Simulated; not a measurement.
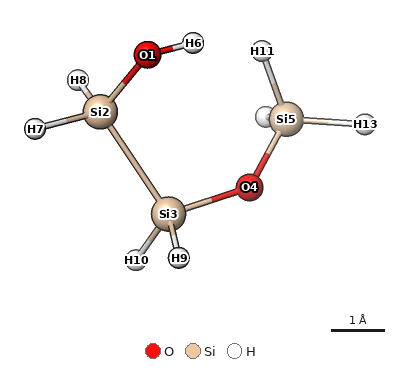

Si3H8O2, before the relaxation. A ball-and-stick model, seen at a tilt.

The start comes from PBE-D4/def2-SVP.

The calculation used RKS PBE0-D4/def2-TZVP.

The input:
```yaml
crystal:
  periodic: [false, false, false]
  atoms:
    - {symbol: O, position_ang: [-2.134611, 0.733878, 0.623350]}
    - {symbol: Si, position_ang: [-1.125532, -0.337851, 1.454518]}
    - {symbol: Si, position_ang: [1.136427, 0.245552, 1.068709]}
    - {symbol: O, position_ang: [1.330823, 0.489179, -0.596310]}
    - {symbol: Si, position_ang: [0.661696, -0.049124, -2.027338]}
    - {symbol: H, position_ang: [-1.934546, 0.785348, -0.330612]}
    - {symbol: H, position_ang: [-1.487891, -0.219158, 2.908414]}
    - {symbol: H, position_ang: [-1.337092, -1.776374, 1.028259]}
    - {symbol: H, position_ang: [1.510285, 1.534313, 1.748034]}
    - {symbol: H, position_ang: [2.088124, -0.828277, 1.535465]}
    - {symbol: H, position_ang: [-0.848012, 0.070137, -1.955038]}
    - {symbol: H, position_ang: [0.999874, -1.491792, -2.293053]}
    - {symbol: H, position_ang: [1.160954, 0.809470, -3.149398]}
basis:
  gaussian: {orbitals: def2-TZVP}
hamiltonian: {xc: pbe0, dispersion: d4}
relax: {f_tol: 0.005, max_steps: 150}
```

Launched with:
```bash
dft run in.yaml --threads 4 --pin off --events-out ev --progress --plain --max-ram 10444MiB
```

Predict the outcome.

H12 moves most after the best rigid fit: 0.92 Å. By element the largest moves are H 0.92 Å, O 0.74 Å, Si 0.19 Å. Near-neighbour distances that change, for instance: Si3–O4 1.694 → 1.650 Å, O4–Si5 1.669 → 1.630 Å, O1–Si2 1.690 → 1.655 Å, Si5–H12 1.505 → 1.481 Å. Among the angles between lasting bonds that change: Si3–O4–Si5 138.6° → 143.9°, Si2–O1–H6 113.1° → 116.9°, O4–Si5–H12 111.7° → 109.0°. Among other motions, groups turn about O4–Si5 by about 90°, Si3–O4 by about 70°. Over 45 accepted moves (50 points after the start) the energy falls by 11.0 kJ/mol. The largest force component goes from 0.81 to 0.0036 eV/Å. The line search rejected the trial steps at points 6, 29, 35, 38, 39 of the run, counted from 0.

The structure at the end:

```xyz
13

O    -2.1169    0.6707    0.5399
Si   -1.1554   -0.2128    1.5571
Si    1.1213    0.0614    1.0202
O     1.3535   -0.2506   -0.5829
Si    0.7287   -0.0297   -2.0718
H    -2.0955    0.4361   -0.3900
H    -1.4349    0.2893    2.9267
H    -1.5052   -1.6635    1.5039
H     1.5746    1.4507    1.3115
H     1.9809   -0.8764    1.7918
H    -0.7487   -0.2499   -2.0397
H     1.3362   -1.0120   -2.9994
H     0.9820    1.3520   -2.5523
```

After the run, drawn alike:

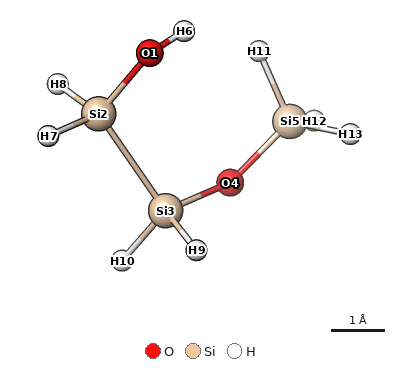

Time and hardware: a run of the PBE0-D4/def2-TZVP relaxation behind this (13 atoms in its input) took 3.7 min of wall time on 4 threads of Arm Neoverse V1. The host was shared, and the program was a development build.
